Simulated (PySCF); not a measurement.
# As¹⁶⁺: atomic calculation

System: As¹⁶⁺, configuration 1s2 2s2 2p6 3s2 3p5, multiplicity 2.
Method: unrestricted BHandHLYP, even-tempered 19s12p5d4f, spin-free X2C-1e, Gaussian nucleus (PySCF).

Input file:
```python
from pyscf import gto, scf, dft, mp, cc
mol = gto.M(atom="As 0 0 0", charge=16, spin=1, symmetry="D2h",
            basis=gto.etbs([(0, 19, 1.2, 2.5), (1, 12, 1.6, 2.5), (2, 5, 9.5, 2.7), (3, 4, 14, 2.7)]),
            nucmod="G")
mf = dft.UKS(mol, xc="BHANDHLYP").sfx2c1e()
mf.irrep_nelec = {'Ag': (3, 3), 'B1u': (2, 2), 'B2u': (2, 2), 'B3u': (2, 1)}
mf.kernel()
```

The script is an equivalent of what the driver set up; the driver started from orbitals of its own, so the log can be shorter than this script's would be, and it computed the properties (radii, ⟨L²⟩, response) afterwards. It held the occupations shell by shell, which the script's counts by irreducible representation don't always enforce.

Output (extracts):
```
damping factor = 0
level_shift factor = 0
DIIS = <class 'pyscf.scf.diis.CDIIS'>
diis_start_cycle = 1
diis_space = 10
diis_damp = 0
SCF conv_tol = 1e-09
SCF conv_tol_grad = None
number electrons alpha = 9  beta = 8
XC functionals = BHANDHLYP
    A. D. Becke.,  J. Chem. Phys. 98, 1372 (1993)
    Defined through Gaussian implementation.
cycle= 1 E= -2129.81469205838  delta_E= -0.0078  |g|= 0.0302  |ddm|= 0.0435
cycle= 2 E= -2129.81477482779  delta_E= -8.28e-05  |g|= 0.00426  |ddm|= 0.00526
cycle= 3 E= -2129.81477683541  delta_E= -2.01e-06  |g|= 0.000218  |ddm|= 0.000891
cycle= 4 E= -2129.81477683844  delta_E= -3.04e-09  |g|= 2.09e-05  |ddm|= 3.48e-05
cycle= 5 E= -2129.81477683845  delta_E= -8.64e-12  |g|= 2.62e-07  |ddm|= 1.73e-06
converged SCF energy = -2129.81477683845  <S^2> = 0.75093504  2S+1 = 2.0009348
```

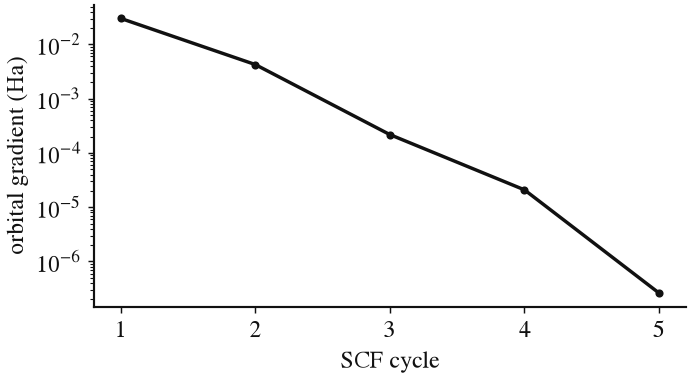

Figure 1. Convergence: orbital gradient against the SCF cycle. The residual falls at every step. It goes from 0.030 to 2.6×10⁻⁷ in 5 steps.

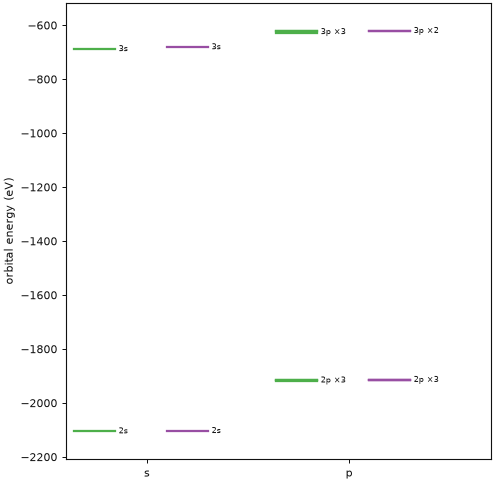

Figure 2. Orbital energies of the mean field, from the top down to −2105 eV, by angular momentum, α spin at the left of each column and β at the right; ×n counts the orbitals under one label. The highest filled orbital is 3p β at −621.1 eV, the lowest empty one p β at −599.7 eV.

Summary:

- outcome: converged
- total energy: −2129.8148 hartree
- ⟨S²⟩: 0.751
- ⟨L²⟩: 2.00
- SCF iterations: 5
- hardware: 1 CPU thread, shared host
- CPU time: 1.1 s (integrals apart)
